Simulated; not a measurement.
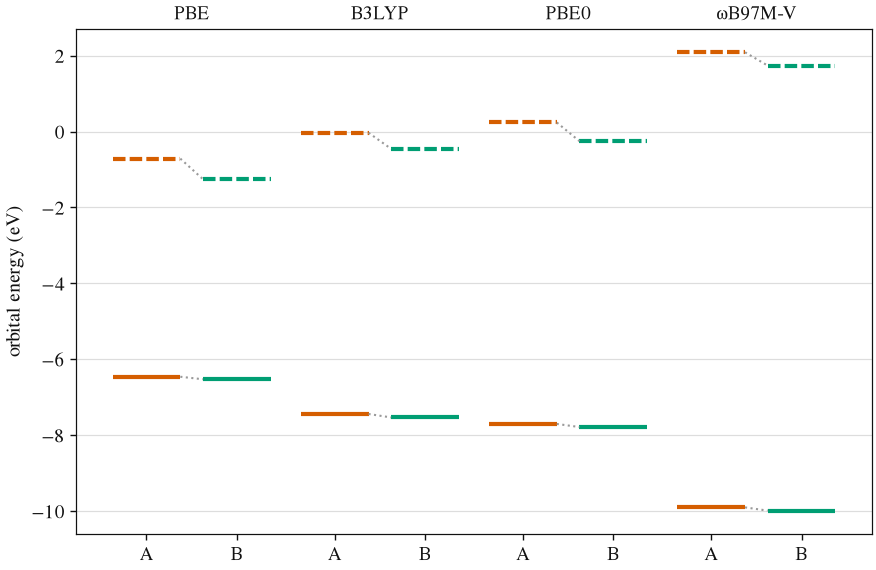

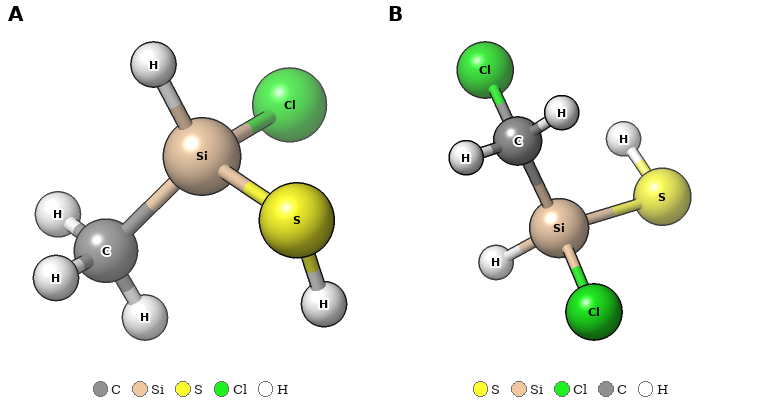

One change: A, CH₅ClSSi (SMILES C[Si@@H](S)Cl), becomes B, CH₄Cl₂SSi (SMILES S[Si@@H](Cl)CCl). H on C is replaced by Cl. HOMO (solid) and LUMO (dashed) computed in def2-TZVPP at PBE0-D4/def2-TZVP geometries, both minima by their frequencies, gas phase. Empty levels above zero depend strongly on the basis.

What does the change do to HOMO and LUMO?

Answer. PBE: the HOMO falls by 0.07 eV, the LUMO falls by 0.54 eV, and the separation goes from 5.75 to 5.27 eV. B3LYP: the HOMO falls by 0.09 eV, the LUMO falls by 0.42 eV, and the separation goes from 7.41 to 7.08 eV. PBE0: the HOMO falls by 0.08 eV, the LUMO falls by 0.49 eV, and the separation goes from 7.94 to 7.53 eV. ωB97M-V: the HOMO falls by 0.09 eV, the LUMO falls by 0.35 eV, and the separation goes from 11.99 to 11.73 eV.

Do the functionals agree on the effect?

Answer. They agree on the direction for both levels; the HOMO shift lies between −0.09 and −0.07 eV and the LUMO shift between −0.54 and −0.35 eV, while the separations themselves differ by up to 6.5 eV between functionals.

Note: one conformer of each flexible molecule.
